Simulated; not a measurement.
## Run report: Si₂O₂F, geometry relaxation (part 1 of 2)

System: Si₂O₂F (slab, 5 atoms in the cell).
Method: DFT PBE+D3(BJ), scalar-relativistic, plane waves, PAW, PAW set soft_1, spin-polarised.

The input holds or restrains some coordinates. Figures and captions count atoms from 1; the log counts them from 0 in places.

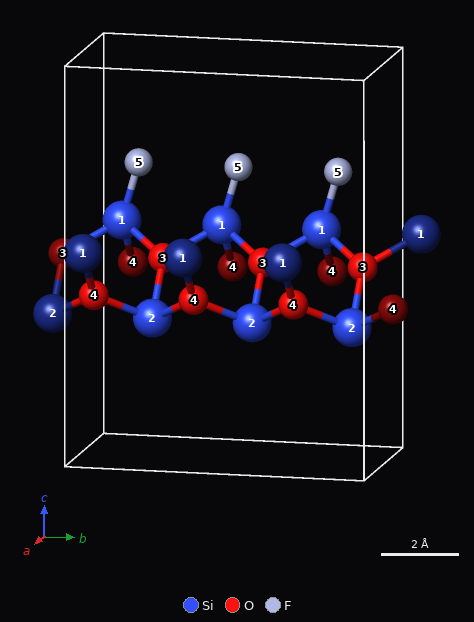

Figure 1. The starting structure (ball-and-stick view of the 1 × 3 repeat of the cell, with the vacuum cut short, seen slightly off an axis; neighbours outside the cell are drawn fainter; atoms are numbered from 1 in the order of the input).

## Key numbers

| quantity | value |
| --- | --- |
| outcome | converged under the restraints of the input |
| electrons treated | 27 |
| free energy | −3215.5545 eV |
| work function, top face | 5.12 eV |
| work function, bottom face | 4.42 eV |
| Fermi energy | −1.030 eV |
| gap on the k-point mesh | none (metallic) |
| net moment of the cell | 0.95 μB |
| integrated absolute moment | 0.96 μB |
| final volume | 208.86 Å³ |
| work function (upper face) | 5.12 eV |
| largest force (length of the vector) at the end, held atoms and coordinates included | 1.515 eV/Å |
| hardware | 1 thread of Arm Neoverse V2, 24 GiB of memory available, shared host |
| wall time | 2.9 min |
| peak memory | 0.51 GiB |

## Input
```yaml
crystal:
  lattice:
    - [4.434821869, 0.0, 0.0]
    - [0.0, 2.6747403133, 0.0]
    - [0.0, 0.0, 17.6071914814]
  atoms:
    - { symbol: Si, position: [0.1679831653, 0.25, 0.3468577875] }
    - { symbol: Si, position: [0.6679831653, 0.75, 0.2271799] }
    - { symbol: O, position: [0.3920168347, 0.75, 0.3044830721] }
    - { symbol: O, position: [0.8920168347, 0.25, 0.2695546154] }
    - { symbol: F, position: [0.1679831653, 0.4166666667, 0.4354254665], spin: 1.0 }
basis:
  ecutwfc: 420
kpoints:
  mp_grid: { grid: [6, 10, 1] }
hamiltonian:
  xc: pbe
  pseudopotentials: { kind: paw, paw: { folder: soft_1 } }
  dispersion: d3bj
scf:
  occupations: { method: gaussian, width: 0.05 }
output:
  forces: true
  eigenvalues: true
  populations: true
magnetization:
  spin_polarized: true
relax:
  adjacent_minimum: "off"
  f_tol: 0.025
  max_steps: 16
  constraints: [{ sites: [0, 1, 2, 3] }, { sites: [4], fix: xy }]
efield:
  axis: 3
  dipole_correction: true
  ramp_width: 0.04
```

Launched with:
```bash
dft run input.yaml --threads 1 --pin off --max-ram 3072MiB --backend cpu --events-out ev --progress --plain --runs-dir out
```

## Log
```
Engine: dft, aarch64-unknown-linux-gnu
Pseudopotentials: kind: paw
Pseudopotential: Si, paw, valence charge 4, recommended cutoff 420 eV (normal), [file]
Pseudopotential: O, paw, valence charge 6, recommended cutoff 420 eV (normal), [file]
Pseudopotential: F, paw, valence charge 7, recommended cutoff 420 eV (normal), [file]
Functional definition: PBE
  parameter kappa = 0.804
  parameter beta = 0.06672455060314922
  exchange = pbe_x(kappa = kappa, mu = beta*pi^2/3)
  correlation = pbe_c(beta = beta)
Crystal: 5 atoms, lattice volume = 208.856 Å³
Basis set: ecut = 420 eV, 4149 PW (Γ), exchange–correlation on 60×36×240 points (8 copies of the dense FFT grid, shifted against one another)
Bands: 19, of which v1, the nominal top of the filled ones, is band 14 counted from 1 (13 counted from 0)
Symmetry: 1 space group operations
k-points: 32 of 60 (time reversal used)
Non-local potential: Si, projectors of the file, l = 0: 2, l = 1: 2, l = 2: 1
Non-local potential: O, projectors of the file, l = 0: 2, l = 1: 2, l = 2: 1
Non-local potential: F, projectors of the file, l = 0: 2, l = 1: 2, l = 2: 1
PAW form: soft (Blöchl's): semilocal exchange-correlation on the pseudo side does not see the compensation charge
PAW one-centre angular grid: Si, 110 points (default); XC on 64 Gauss nodes
PAW one-centre angular grid: O, 110 points (default); XC on 64 Gauss nodes
PAW one-centre angular grid: F, 110 points (default); XC on 64 Gauss nodes
Initial density: superposition of atomic densities (neutral atoms: chi_scale 0, normalization atom)
Starting moments: Σ|m| = 1 μB on 1 of 5 sites
Initial wavefunctions: pseudopotential atomic-orbital guess
Functional: x = pbe(κ = 0.804, μ = 0.2195149727645171), c = pbe(β = 0.06672455060314922)
SCF iter   1: F=—  HF=-3218.053354 eV  |F-HF|=—  |Δ(HF+E_count)|=         —  Δρ=5.09e-2 (↑3.54e-2 ↓5.09e-2)  dr2=1.04e1  dr2_m=1.07e0  M=0.087 μB ∫|m|=0.182 μB  β_m=0.30  ethr=3.10e-3  p=0.000 e·Å  D=5.72e-7 V/Å  ΔV_dip=-0.00 eV  dr2_dipole=2.52e-2  V_vac-E_F(+/−)=5.43/5.43 eV  ⟨swp⟩=9.6  Hψ=9147  notcnv=0
efield: sawtooth ramp at fractional position 0.8113 (placed from the atoms, in the widest stretch of the axis that holds none; the zero of the levels goes with the place), width 0.0400; the density the first Hamiltonian is built on has a dipole p = 0.000 e·Å; the dipole correction subtracts the counter field D = 5.72e-7 V/Å, which shifts the + side's vacuum level by -0.00 eV against the − side's; the planar-averaged density in the ramp window peaks in size at 1.0e-6 e/Å³
preconditioner: auto → LDOS  [metal: Δε(μ)=0.025 eV  Ē_g=12.270 eV  σ=0.050 eV  W_gap=0.27  n_scr=24 (ndim 8)  ℏωp=11.8 eV  f_vac=0.626  D(μ)=2.25/eV (n_scr^D=6)]
spin=Collinear: LDOS preconditioning applied to the charge; magnetization (m = ρ↑ − ρ↓) channel mixes plain (no charge-response kernel on spin).
SCF iter   2: F=—  HF=-3216.658328 eV  |F-HF|=—  |Δ(HF+E_count)|=    1.40e0  Δρ=3.47e-2 (↑2.36e-2 ↓3.47e-2)  dr2=4.91e0  dr2_m=5.45e-1  M=0.106 μB ∫|m|=0.172 μB  β_m=0.30  ethr=3.10e-3  p=-0.002 e·Å  D=-1.96e-3 V/Å  ΔV_dip=0.03 eV  dr2_dipole=1.00e-2  V_vac-E_F(+/−)=5.20/5.16 eV  ⟨swp⟩=2.1  Hψ=2724  notcnv=0  defer=70  κ⁻¹=1.0e0(r=1)
SCF iter   3: F=—  HF=-3215.566997 eV  |F-HF|=—  |Δ(HF+E_count)|=    1.09e0  Δρ=1.78e-2 (↑1.40e-2 ↓1.78e-2)  dr2=7.86e-1  dr2_m=2.77e-1  M=0.150 μB ∫|m|=0.198 μB  β_m=0.30  ethr=3.10e-3  p=-0.017 e·Å  D=-1.47e-2 V/Å  ΔV_dip=0.26 eV  dr2_dipole=3.70e-4  V_vac-E_F(+/−)=4.77/4.51 eV  ⟨swp⟩=4.0  Hψ=2790  notcnv=0  defer=72  κ⁻¹=7.9e-3(r=2)
SCF iter   4: F=—  HF=-3215.479611 eV  |F-HF|=—  |Δ(HF+E_count)|=   8.74e-2  Δρ=1.08e-2 (↑9.14e-3 ↓1.08e-2)  dr2=2.86e-1  dr2_m=1.52e-1  M=0.122 μB ∫|m|=0.163 μB  β_m=0.30  ethr=2.91e-3  p=-0.039 e·Å  D=-3.39e-2 V/Å  ΔV_dip=0.60 eV  dr2_dipole=1.69e-2  V_vac-E_F(+/−)=4.76/4.16 eV  ⟨swp⟩=3.0  Hψ=2482  notcnv=0  defer=71  κ⁻¹=7.6e-4(r=3)
SCF iter   5: F=—  HF=-3215.503633 eV  |F-HF|=—  |Δ(HF+E_count)|=   2.40e-2  Δρ=8.59e-3 (↑6.95e-3 ↓8.59e-3)  dr2=2.52e-1  dr2_m=8.51e-2  M=0.115 μB ∫|m|=0.146 μB  β_m=0.30  ethr=1.06e-3  p=-0.040 e·Å  D=-3.47e-2 V/Å  ΔV_dip=0.61 eV  dr2_dipole=1.56e-2  V_vac-E_F(+/−)=4.79/4.18 eV  ⟨swp⟩=1.2  Hψ=1219  notcnv=0  defer=71  κ⁻¹=3.3e-4(r=4)
SCF iter   6: F=—  HF=-3215.507473 eV  |F-HF|=—  |Δ(HF+E_count)|=   3.84e-3  Δρ=5.28e-3 (↑5.10e-3 ↓5.28e-3)  dr2=5.27e-2  dr2_m=4.66e-2  M=0.126 μB ∫|m|=0.151 μB  β_m=0.30  ethr=9.33e-4  p=-0.045 e·Å  D=-3.87e-2 V/Å  ΔV_dip=0.68 eV  dr2_dipole=5.60e-3  V_vac-E_F(+/−)=5.02/4.34 eV  ⟨swp⟩=3.9  Hψ=2276  notcnv=0  defer=71  κ⁻¹=1.5e-5(r=5)
SCF iter   7: F=—  HF=-3215.510934 eV  |F-HF|=—  |Δ(HF+E_count)|=   3.46e-3  Δρ=3.90e-3 (↑3.69e-3 ↓3.90e-3)  dr2=1.29e-2  dr2_m=2.58e-2  M=0.126 μB ∫|m|=0.145 μB  β_m=0.70  ethr=1.95e-4  p=-0.042 e·Å  D=-3.66e-2 V/Å  ΔV_dip=0.64 eV  dr2_dipole=8.77e-4  V_vac-E_F(+/−)=5.12/4.48 eV  ⟨swp⟩=2.3  Hψ=1785  notcnv=0  defer=70
Mixer restart at iter 7: flushing history
spin-set hold released at iteration 7 (site moments contracting): the magnetisation degrees of freedom join the quasi-Newton model from the next iteration; the mixer history was flushed
SCF iter   8: F=—  HF=-3215.517705 eV  |F-HF|=—  |Δ(HF+E_count)|=   6.77e-3  Δρ=1.67e-3 (↑1.50e-3 ↓1.67e-3)  dr2=1.03e-2  dr2_m=3.70e-3  M=0.133 μB ∫|m|=0.145 μB  β_m=0.41  ethr=4.78e-5  p=-0.043 e·Å  D=-3.75e-2 V/Å  ΔV_dip=0.66 eV  dr2_dipole=8.56e-4  V_vac-E_F(+/−)=5.12/4.46 eV  ⟨swp⟩=1.8  Hψ=1497  notcnv=0  defer=68
density mixer auto → msr1: a metal under ldos (density of states about μ 0.73 of a free-electron gas's, 24 screened modes)
SCF iter   9: F=—  HF=-3215.520812 eV  |F-HF|=—  |Δ(HF+E_count)|=   3.11e-3  Δρ=5.72e-4 (↑4.78e-4 ↓5.72e-4)  dr2=6.58e-3  dr2_m=7.55e-5  M=0.139 μB ∫|m|=0.147 μB  β_m=0.70  ethr=3.83e-5  p=-0.045 e·Å  D=-3.88e-2 V/Å  ΔV_dip=0.68 eV  dr2_dipole=7.05e-4  V_vac-E_F(+/−)=5.12/4.44 eV  ⟨swp⟩=1.7  Hψ=1328  notcnv=0  defer=68
SCF iter  10: F=—  HF=-3215.521757 eV  |F-HF|=—  |Δ(HF+E_count)|=   9.45e-4  Δρ=2.74e-4 (↑1.96e-4 ↓2.74e-4)  dr2=1.10e-3  dr2_m=2.82e-5  M=0.151 μB ∫|m|=0.156 μB  β_m=0.85  ethr=2.44e-5  p=-0.045 e·Å  D=-3.91e-2 V/Å  ΔV_dip=0.69 eV  dr2_dipole=1.30e-4  V_vac-E_F(+/−)=5.12/4.43 eV  ⟨swp⟩=2.6  Hψ=1990  notcnv=0  defer=68
SCF iter  11: F=—  HF=-3215.522017 eV  |F-HF|=—  |Δ(HF+E_count)|=   2.60e-4  Δρ=2.56e-4 (↑2.56e-4 ↓2.15e-4)  dr2=2.48e-4  dr2_m=7.25e-5  M=0.171 μB ∫|m|=0.175 μB  β_m=0.92  ethr=4.07e-6  p=-0.045 e·Å  D=-3.91e-2 V/Å  ΔV_dip=0.69 eV  dr2_dipole=2.50e-5  V_vac-E_F(+/−)=5.14/4.45 eV  ⟨swp⟩=2.1  Hψ=1638  notcnv=0  defer=68
SCF iter  12: F=—  HF=-3215.522295 eV  |F-HF|=—  |Δ(HF+E_count)|=   2.78e-4  Δρ=2.65e-4 (↑2.18e-4 ↓2.65e-4)  dr2=3.72e-5  dr2_m=1.05e-4  M=0.198 μB ∫|m|=0.203 μB  β_m=0.96  ethr=9.17e-7  p=-0.044 e·Å  D=-3.86e-2 V/Å  ΔV_dip=0.68 eV  dr2_dipole=6.18e-6  V_vac-E_F(+/−)=5.14/4.47 eV  ⟨swp⟩=2.0  Hψ=1930  notcnv=0  defer=68
SCF iter  13: F=—  HF=-3215.522865 eV  |F-HF|=—  |Δ(HF+E_count)|=   5.70e-4  Δρ=3.17e-4 (↑3.14e-4 ↓3.17e-4)  dr2=3.30e-5  dr2_m=1.85e-4  M=0.236 μB ∫|m|=0.241 μB  β_m=0.42  ethr=5.79e-8  p=-0.044 e·Å  D=-3.82e-2 V/Å  ΔV_dip=0.67 eV  dr2_dipole=4.78e-6  V_vac-E_F(+/−)=5.15/4.48 eV  ⟨swp⟩=17.1  Hψ=8756  notcnv=0
SCF iter  14: F=-3215.525023 eV  HF=-3215.524216 eV  |F-HF|=8.07e-4  |Δ(HF+E_count)|=   1.35e-3  Δρ=5.85e-4 (↑5.38e-4 ↓5.85e-4)  dr2=8.83e-5  dr2_m=5.84e-4  M=0.309 μB ∫|m|=0.314 μB  β_m=0.44  ethr=1.22e-7  p=-0.044 e·Å  D=-3.78e-2 V/Å  ΔV_dip=0.67 eV  dr2_dipole=6.16e-6  V_vac-E_F(+/−)=5.15/4.49 eV  ⟨swp⟩=3.5  Hψ=2710  notcnv=0  recentre
SCF iter  15: F=-3215.525015 eV  HF=-3215.524217 eV  |F-HF|=7.98e-4  |Δ(HF+E_count)|=   5.00e-7  Δρ=5.75e-4 (↑5.35e-4 ↓5.75e-4)  dr2=7.59e-5  dr2_m=5.76e-4  M=0.309 μB ∫|m|=0.314 μB  β_m=0.23  ethr=1.22e-7  p=-0.044 e·Å  D=-3.79e-2 V/Å  ΔV_dip=0.67 eV  dr2_dipole=9.72e-6  V_vac-E_F(+/−)=5.15/4.49 eV  ⟨swp⟩=2.0  Hψ=1851  notcnv=0
SCF iter  16: F=-3215.528431 eV  HF=-3215.526482 eV  |F-HF|=1.95e-3  |Δ(HF+E_count)|=   2.26e-3  Δρ=9.24e-4 (↑8.47e-4 ↓9.24e-4)  dr2=2.12e-4  dr2_m=1.46e-3  M=0.392 μB ∫|m|=0.397 μB  β_m=0.49  ethr=1.22e-7  p=-0.043 e·Å  D=-3.77e-2 V/Å  ΔV_dip=0.66 eV  dr2_dipole=2.61e-5  V_vac-E_F(+/−)=5.15/4.49 eV  ⟨swp⟩=3.4  Hψ=2695  notcnv=0
SCF iter  17: F=-3215.534730 eV  HF=-3215.532812 eV  |F-HF|=1.92e-3  |Δ(HF+E_count)|=   6.33e-3  Δρ=1.01e-3 (↑8.98e-4 ↓1.01e-3)  dr2=5.39e-4  dr2_m=1.59e-3  M=0.497 μB ∫|m|=0.504 μB  β_m=0.95  ethr=1.22e-7  p=-0.043 e·Å  D=-3.71e-2 V/Å  ΔV_dip=0.65 eV  dr2_dipole=2.71e-5  V_vac-E_F(+/−)=5.14/4.48 eV  ⟨swp⟩=3.9  Hψ=3272  notcnv=0  defer=14
SCF iter  18: F=-3215.537459 eV  HF=-3215.536986 eV  |F-HF|=4.73e-4  |Δ(HF+E_count)|=   4.17e-3  Δρ=6.08e-4 (↑5.52e-4 ↓6.08e-4)  dr2=3.55e-4  dr2_m=5.27e-4  M=0.556 μB ∫|m|=0.565 μB  β_m=0.98  ethr=1.22e-7  p=-0.042 e·Å  D=-3.62e-2 V/Å  ΔV_dip=0.64 eV  dr2_dipole=4.06e-10  V_vac-E_F(+/−)=5.11/4.47 eV  ⟨swp⟩=4.2  Hψ=3437  notcnv=0  defer=29
SCF iter  19: F=-3215.540603 eV  HF=-3215.539629 eV  |F-HF|=9.74e-4  |Δ(HF+E_count)|=   2.64e-3  Δρ=7.23e-4 (↑6.81e-4 ↓7.23e-4)  dr2=3.24e-4  dr2_m=8.31e-4  M=0.666 μB ∫|m|=0.675 μB  β_m=0.99  ethr=1.22e-7  p=-0.041 e·Å  D=-3.59e-2 V/Å  ΔV_dip=0.63 eV  dr2_dipole=2.04e-5  V_vac-E_F(+/−)=5.08/4.45 eV  ⟨swp⟩=3.8  Hψ=3232  notcnv=0  defer=51
SCF iter  20: F=-3215.545490 eV  HF=-3215.543860 eV  |F-HF|=1.63e-3  |Δ(HF+E_count)|=   4.23e-3  Δρ=8.47e-4 (↑8.47e-4 ↓8.44e-4)  dr2=3.60e-4  dr2_m=1.25e-3  M=0.779 μB ∫|m|=0.789 μB  β_m=0.50  ethr=1.22e-7  p=-0.040 e·Å  D=-3.49e-2 V/Å  ΔV_dip=0.61 eV  dr2_dipole=2.68e-6  V_vac-E_F(+/−)=5.06/4.45 eV  ⟨swp⟩=4.1  Hψ=3280  notcnv=0  defer=63
SCF iter  21: F=-3215.551327 eV  HF=-3215.550965 eV  |F-HF|=3.62e-4  |Δ(HF+E_count)|=   7.10e-3  Δρ=5.22e-4 (↑4.82e-4 ↓5.22e-4)  dr2=4.34e-4  dr2_m=3.92e-4  M=0.928 μB ∫|m|=0.940 μB  β_m=0.93  ethr=1.22e-7  p=-0.038 e·Å  D=-3.29e-2 V/Å  ΔV_dip=0.58 eV  dr2_dipole=1.93e-5  V_vac-E_F(+/−)=5.02/4.44 eV  ⟨swp⟩=4.2  Hψ=3832  notcnv=0  defer=67
SCF iter  22: F=-3215.550802 eV  HF=-3215.549333 eV  |F-HF|=1.47e-3  |Δ(HF+E_count)|=   1.63e-3  Δρ=1.01e-3 (↑8.23e-4 ↓1.01e-3)  dr2=5.88e-4  dr2_m=1.53e-3  M=0.967 μB ∫|m|=0.983 μB  β_m=0.93  ethr=1.22e-7  p=-0.037 e·Å  D=-3.17e-2 V/Å  ΔV_dip=0.56 eV  dr2_dipole=9.83e-5  V_vac-E_F(+/−)=4.95/4.39 eV  ⟨swp⟩=4.3  Hψ=3843  notcnv=0  defer=70  recentre
SCF iter  23: F=-3215.546258 eV  HF=-3215.544699 eV  |F-HF|=1.56e-3  |Δ(HF+E_count)|=   4.63e-3  Δρ=7.89e-4 (↑7.81e-4 ↓7.89e-4)  dr2=1.40e-4  dr2_m=1.14e-3  M=0.796 μB ∫|m|=0.805 μB  β_m=0.93  ethr=1.22e-7  p=-0.040 e·Å  D=-3.43e-2 V/Å  ΔV_dip=0.60 eV  dr2_dipole=9.30e-7  V_vac-E_F(+/−)=5.05/4.45 eV  ⟨swp⟩=5.3  Hψ=4507  notcnv=0  defer=72  recentre
SCF iter  24: F=-3215.550253 eV  HF=-3215.549192 eV  |F-HF|=1.06e-3  |Δ(HF+E_count)|=   4.49e-3  Δρ=6.43e-4 (↑6.43e-4 ↓6.41e-4)  dr2=1.23e-4  dr2_m=7.39e-4  M=0.891 μB ∫|m|=0.902 μB  β_m=0.59  ethr=1.22e-7  p=-0.039 e·Å  D=-3.36e-2 V/Å  ΔV_dip=0.59 eV  dr2_dipole=5.14e-8  V_vac-E_F(+/−)=5.03/4.44 eV  ⟨swp⟩=4.2  Hψ=3528  notcnv=0  defer=73  recentre
SCF iter  25: F=-3215.551641 eV  HF=-3215.551261 eV  |F-HF|=3.80e-4  |Δ(HF+E_count)|=   2.07e-3  Δρ=3.85e-4 (↑3.85e-4 ↓3.79e-4)  dr2=6.15e-5  dr2_m=2.61e-4  M=0.931 μB ∫|m|=0.942 μB  β_m=0.34  ethr=1.22e-7  p=-0.038 e·Å  D=-3.32e-2 V/Å  ΔV_dip=0.59 eV  dr2_dipole=6.76e-7  V_vac-E_F(+/−)=5.01/4.43 eV  ⟨swp⟩=3.2  Hψ=2842  notcnv=0  defer=73
SCF iter  26: F=-3215.551947 eV  HF=-3215.551996 eV  |F-HF|=4.93e-5  |Δ(HF+E_count)|=   7.35e-4  Δρ=6.43e-5 (↑4.52e-5 ↓6.43e-5)  dr2=5.16e-5  dr2_m=1.57e-6  M=0.951 μB ∫|m|=0.964 μB  β_m=0.55  ethr=1.22e-7  p=-0.038 e·Å  D=-3.29e-2 V/Å  ΔV_dip=0.58 eV  dr2_dipole=1.03e-5  V_vac-E_F(+/−)=5.00/4.42 eV  ⟨swp⟩=3.2  Hψ=2817  notcnv=0  defer=73
SCF iter  27: F=-3215.551197 eV  HF=-3215.549424 eV  |F-HF|=1.77e-3  |Δ(HF+E_count)|=   2.57e-3  Δρ=8.54e-4 (↑8.38e-4 ↓8.54e-4)  dr2=2.38e-4  dr2_m=1.28e-3  M=0.969 μB ∫|m|=0.985 μB  β_m=0.71  ethr=1.22e-7  p=-0.038 e·Å  D=-3.25e-2 V/Å  ΔV_dip=0.57 eV  dr2_dipole=5.04e-6  V_vac-E_F(+/−)=4.96/4.38 eV  ⟨swp⟩=3.9  Hψ=3257  notcnv=0  defer=73  recentre
SCF iter  28: F=-3215.551960 eV  HF=-3215.551973 eV  |F-HF|=1.26e-5  |Δ(HF+E_count)|=   2.55e-3  Δρ=9.62e-5 (↑9.62e-5 ↓6.82e-5)  dr2=3.00e-5  dr2_m=1.09e-5  M=0.948 μB ∫|m|=0.961 μB  β_m=0.76  ethr=1.22e-7  p=-0.038 e·Å  D=-3.31e-2 V/Å  ΔV_dip=0.58 eV  dr2_dipole=5.35e-6  V_vac-E_F(+/−)=5.00/4.42 eV  ⟨swp⟩=4.0  Hψ=3304  notcnv=0  defer=74
SCF iter  29: F=-3215.551974 eV  HF=-3215.551985 eV  |F-HF|=1.13e-5  |Δ(HF+E_count)|=   1.21e-5  Δρ=6.84e-5 (↑6.84e-5 ↓4.68e-5)  dr2=1.89e-5  dr2_m=5.23e-6  M=0.949 μB ∫|m|=0.962 μB  β_m=0.88  ethr=1.11e-7  p=-0.038 e·Å  D=-3.32e-2 V/Å  ΔV_dip=0.58 eV  dr2_dipole=3.22e-6  V_vac-E_F(+/−)=5.00/4.42 eV  ⟨swp⟩=1.3  Hψ=1200  notcnv=0  defer=74
SCF iter  30: F=-3215.551984 eV  HF=-3215.551989 eV  |F-HF|=5.34e-6  |Δ(HF+E_count)|=   3.89e-6  Δρ=5.08e-5 (↑5.08e-5 ↓3.36e-5)  dr2=9.22e-6  dr2_m=2.82e-6  M=0.950 μB ∫|m|=0.962 μB  β_m=0.94  ethr=5.79e-8  p=-0.038 e·Å  D=-3.33e-2 V/Å  ΔV_dip=0.59 eV  dr2_dipole=1.57e-6  V_vac-E_F(+/−)=5.01/4.42 eV  ⟨swp⟩=12.2  Hψ=6058  notcnv=0
SCF iter  31: F=-3215.551990 eV  HF=-3215.551991 eV  |F-HF|=1.15e-6  |Δ(HF+E_count)|=   2.17e-6  Δρ=2.98e-5 (↑2.98e-5 ↓2.22e-5)  dr2=2.82e-6  dr2_m=1.07e-6  M=0.950 μB ∫|m|=0.963 μB  β_m=0.83  ethr=3.42e-8  p=-0.039 e·Å  D=-3.34e-2 V/Å  ΔV_dip=0.59 eV  dr2_dipole=3.94e-7  V_vac-E_F(+/−)=5.01/4.42 eV  ⟨swp⟩=6.6  Hψ=4957  notcnv=0
SCF iter  32: F=-3215.551992 eV  HF=-3215.551993 eV  |F-HF|=8.52e-8  |Δ(HF+E_count)|=   1.43e-6  Δρ=7.76e-6 (↑7.76e-6 ↓5.34e-6)  dr2=2.17e-7  dr2_m=6.71e-8  M=0.950 μB ∫|m|=0.963 μB  ethr=1.04e-8  p=-0.039 e·Å  D=-3.34e-2 V/Å  ΔV_dip=0.59 eV  dr2_dipole=3.40e-8  V_vac-E_F(+/−)=5.01/4.42 eV  ⟨swp⟩=5.9  Hψ=4888  notcnv=0
at 9 of the mixer's solves, the last at iteration 21, it left a direction of its history that read negative out of its fit and stepped the other way along it
SCF 1 converged in 32 iterations: F = -3215.551992 eV  dr2 = 2.17e-7
  greatest PAW one-centre occupation: 0.938 electrons in one spin orbital (limit 2), on the F atom at site 4 (counted from 0), in its partial waves of l = 0
relax step   1: F+E_penalty+E_count = -3215.55199246 eV  Δ(F+E_penalty+E_count) = +0.000e0 eV  max|allowed force component| = 3.602e-1 eV/Å  Δτ_max = 0.0000 Å  (32 SCF iters, dr2 threshold 1.56e-5 eV, accepted)
Initial density: handed on by an earlier stage of this run
Starting moments: Σ|m| = 1 μB on 1 of 5 sites; this step starts from the density that it was given
Initial wavefunctions: those handed on with the density
iter 1 solved again at ethr=7.33e-7 eV; its pass at ethr=3.10e-3 eV (dr2=1.98e-4 eV) is discarded
```
